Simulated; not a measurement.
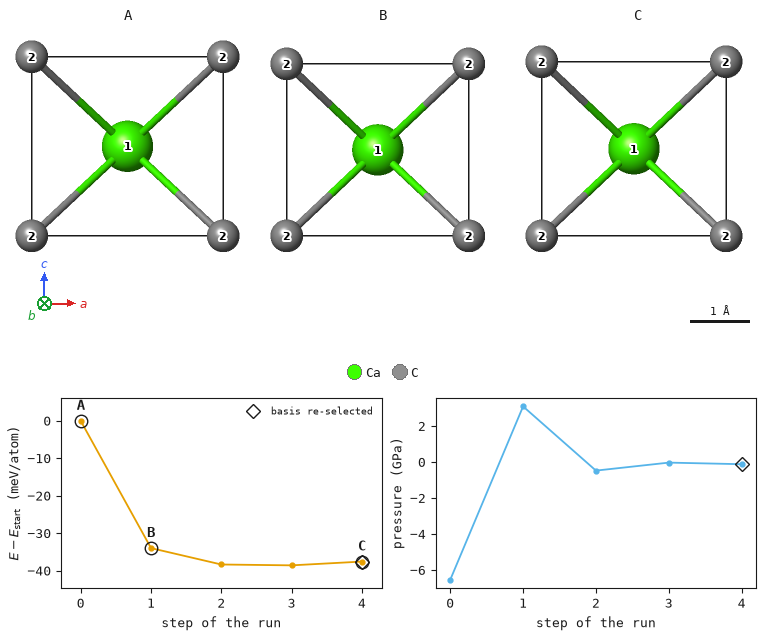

Frames of a relaxation of a crystal of CaC (a generated structure, set up in P4/mmm) (coarse preliminary run), marked on the history of the run. Style: ball-and-stick. Shown: the cell of the calculation, along the b axis.

Theory: DFT PBE, scalar-relativistic, plane waves, PAW. Settings: plane-wave cutoff 420 eV; k-point mesh 6 × 6 × 6; occupations gaussian; smearing width 0.1 eV; no spin polarisation; cell and atoms relaxed; force threshold 0.04 eV/Å; at most 70 steps.

Describe the path.

Answer. The energy falls by 37.5 meV per atom in 3 accepted moves (4 points after the start). All forces vanish by symmetry, so only the cell relaxes. Pressure: −6.54 GPa at the start and −0.11 GPa at the end. At 1 point the geometry stayed and the basis and grid were re-selected for the new cell (energy shift of 1.0 meV per atom at most each time). No atom moves by more than 0.005 Å relative to the cell. Cell: a = b 3.296 → 3.174 Å (−3.7 %), c 3.084 → 2.998 Å (−2.8 %). Volume −9.8 %. Near-neighbour distances that change, for instance: Ca1–Ca1 3.296 → 3.174 Å, Ca1–C2 2.795 → 2.699 Å, Ca1–Ca1 (another image) 3.084 → 2.998 Å. The space group stays P4/mmm (No. 123). Cost: 2 s on 1 thread of AMD EPYC 9R45 96-Core Processor (Zen 5), on a shared host, peak memory 0.35 GiB. Energy changes below include the shifts from bases selected anew. From step 0 to 1: volume −13.1 %, energy −34.0 meV per atom. From step 1 to 4: volume +3.8 %, energy −3.6 meV per atom.
